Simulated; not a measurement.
# Br on Zr(0001): the work function

The potential energy of an electron, averaged over planes parallel to the surface, for a clean slab of Zr(0001) and one with Br on its upper face (PBE). Zero is each slab's Fermi level.

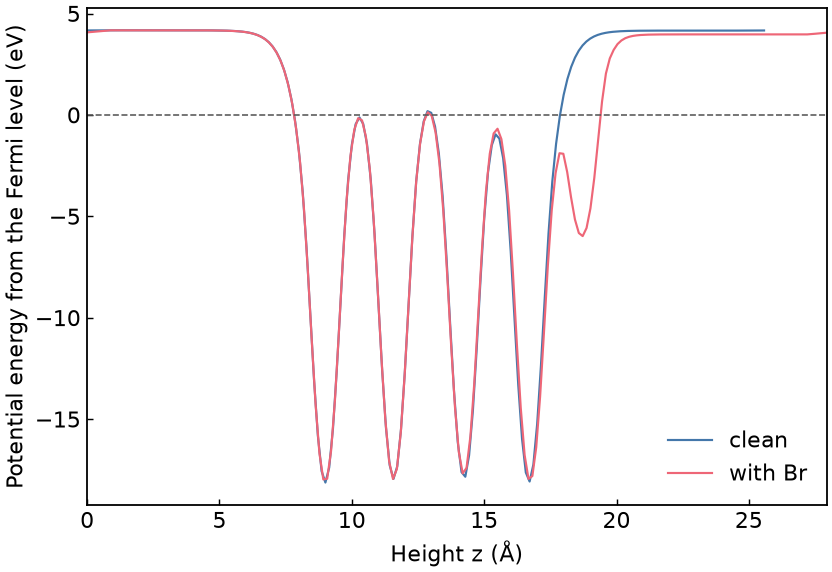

There is one Br atom to 18.1 Å² of surface. Br lowers the work function of the covered face from 4.17 to 3.98 eV; the bare lower face of the same slab stays at 4.18 eV. A drop means that the layer carries a dipole with its positive end outwards, of 0.02 e Å for each adsorbate. The slopes at the cell's edges are the counter-step of the dipole correction.

Unless a measurement is named, the values are calculated.

Run times and hardware (PBE, cutoff 420 eV), all on 4 threads of Arm Neoverse V2, shared host:

| run | formula | atoms | k-mesh | wall time |
| --- | --- | --- | --- | --- |
| relaxation of atoms | Zr | 4 | 12×12×1 | 11 s |
| relaxation of atoms and DOS | Zr8Br | 18 | 6×6×1 | 4.4 min |
